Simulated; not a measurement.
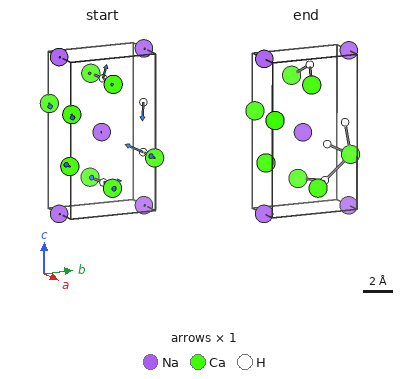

The structure of a crystal of NaCa$_{2}$H$_{2}$ (a generated structure, set up in P1) (coarse preliminary run) before (left) and after (right) a relaxation, at one scale. The blue arrows give the displacements (the part carried along by the change of the cell is left out), at their true length.

A ball-and-stick model of the cell of the calculation, seen slightly off an axis.

Level of theory: DFT PBE, scalar-relativistic, plane waves, PAW. Settings: plane-wave cutoff 420 eV; k-point mesh 6 × 4 × 2; occupations gaussian; smearing width 0.2 eV; no spin polarisation; cell and atoms relaxed; force threshold 0.025 eV/Å; at most 60 steps.

Q: Summarise the run.

A: The run was cut off at its time limit before the relaxation converged, so the last structure is only a point on the way. The atom that moves furthest relative to the cell is an H atom (1.50 Å roughly along [−3 −2 1]). By element the largest moves are H 1.50 Å, Ca 0.98 Å, Na 0.16 Å. The drawn cell changes as follows: a 4.134 → 3.728 Å (−9.8 %), b 6.477 → 6.464 Å (−0.2 %), c 11.289 → 11.168 Å (−1.1 %), α 89.1° → 89.2°, β 90.0° → 89.4°, γ 90.2° → 90.4°; the volume changes by −11.0 %. Near-neighbour distances that change, for instance: Ca–H 4.146 → 2.350 Å, Ca–H 4.136 → 2.569 Å, Ca–H 2.056 → 2.303 Å, Ca–H 2.062 → 2.247 Å. New near contacts form, among them: Ca–H (4.15 → 2.35 Å). Among the angles between lasting bonds that change: H–Ca–H 175.7° → 112.9°, Ca–H–Ca 175.7° → 112.9°, Ca–H–Ca 171.2° → 109.9°. The space group stays P1 (No. 1). After 10 geometry steps the energy has fallen by 261 meV per atom. The largest force component goes from 0.38 to 0.39 eV/Å. Pressure: 0.44 GPa at the start and −1.22 GPa at the end.

Limits of the set-up: without a dispersion correction the spacing of layers or molecules that only dispersion holds together is unreliable.

Timing: the PBE cell relaxation behind this (10 atoms in its input) was stopped at its time limit after 9.4 min of wall time on one thread of Intel Xeon at 2.5 GHz (Skylake/Cascade Lake), with a peak memory of 0.6 GiB. Launch command: `dft run input.yaml --threads 1 --pin off --max-ram 2560MiB --backend cpu --events-out ev --progress --plain --runs-dir out`. The host was shared with other jobs. The program was a development build.
